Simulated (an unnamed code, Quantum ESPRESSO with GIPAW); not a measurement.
# ²⁷Al MAS NMR of Ca₄Al₆Si₃O₁₉ glass, calculated

The model of aluminosilicate glass has 32 atoms (Ca₄Al₆Si₃O₁₉). It was melted and quenched by classical molecular dynamics and then relaxed with PBE. GIPAW shieldings (PBE, Quantum ESPRESSO) of its 6 Al atoms became shifts by a line fitted to 7 measured values of crystals (zero: Al³⁺ in water), with a scatter of 4.0 ppm, and field gradients by the unnamed code gave the quadrupolar shapes. The spectrum is drawn for fast spinning at 14.1 T, each atom's line broadened by 5 ppm.

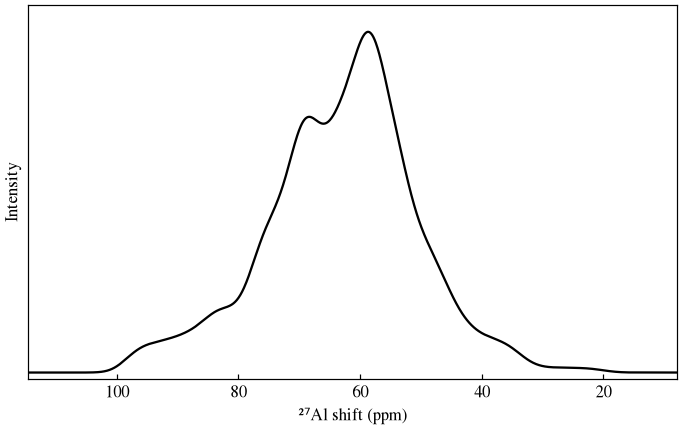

The isotropic shifts run from 99.0 to 66.4 ppm. No two atoms of a glass have quite the same surroundings, which spreads their shifts into a band. Its humps here come from there being just 6 atoms. At 14.1 T the second-order quadrupolar effect moves the lines to the right of these isotropic shifts, by 15 ppm on average, and gives them a tail; both fall with the square of the field.

Measured cost of this study's runs, whether or not they are used above (PBE, Ca4Al6Si3O19, 32 atoms, k-mesh 2×2×2), on shared hosts:

| program | run | cutoff | hardware | wall time |
| --- | --- | --- | --- | --- |
| unnamed code | cell relaxation | 420 eV | 4 threads of Arm Neoverse V1 | 1.9 min |
| unnamed code | SCF and fields at the nuclei | 420 eV | 8 threads of Arm Neoverse V2 | 7.2 s |

Each time is that of one step. Some steps read the files of earlier runs, which need not all be listed here.

[This study's Quantum ESPRESSO runs used a patched development version (8.0dev).]
